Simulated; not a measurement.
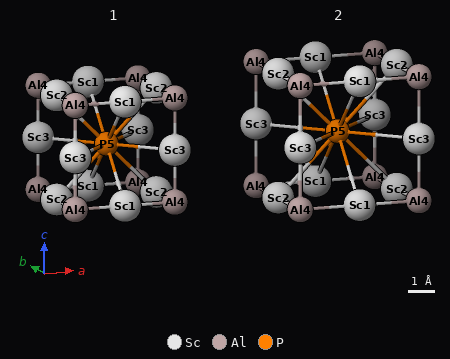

Two geometries of crystalline Sc3AlP (a generated structure, set up in Pm-3m) (coarse preliminary run), drawn at one scale. One is the start of a relaxation, the other its converged end. The picture is a ball-and-stick view of the cell of the calculation, seen slightly off an axis.

Level of theory: DFT PBE, scalar-relativistic, plane waves, PAW. Set-up: plane-wave cutoff 420 eV; k-point mesh 4 × 4 × 4; occupations gaussian; smearing width 0.1 eV; no spin polarisation; cell and atoms relaxed; force threshold 0.04 eV/Å; at most 70 steps.

Q: Which of the two is the end point?

A: Structure 2 is the relaxed one. No atom moves by more than 0.005 Å relative to the cell. The drawn cell changes as follows: a = b = c 4.192 → 4.991 Å (+19.1 %); the volume changes by +68.8 %. Some distances before and after: Sc1–P5 2.964 → 3.529 Å, Sc1–Sc2 2.964 → 3.529 Å, Sc1–Al4 2.096 → 2.496 Å. The space group stays Pm-3m (No. 221). Over 6 accepted moves (8 points after the start) the energy falls by 1376 meV per atom. All forces vanish by symmetry, so only the cell relaxes. Pressure: 63.40 GPa at the start and 0.36 GPa at the end. The SCF was repeated twice at an unchanged geometry on a basis and grid sized afresh for the cell, which shifted the energy by 30.4 meV per atom at most. The run took 28 s on 1 thread of Intel(R) Xeon(R) Platinum 8259CL CPU @ 2.50GHz (Skylake/Cascade Lake), on a shared host, peak memory 0.45 GiB.

Limits of the set-up: the k-point mesh is coarse for a cell with partly filled bands.
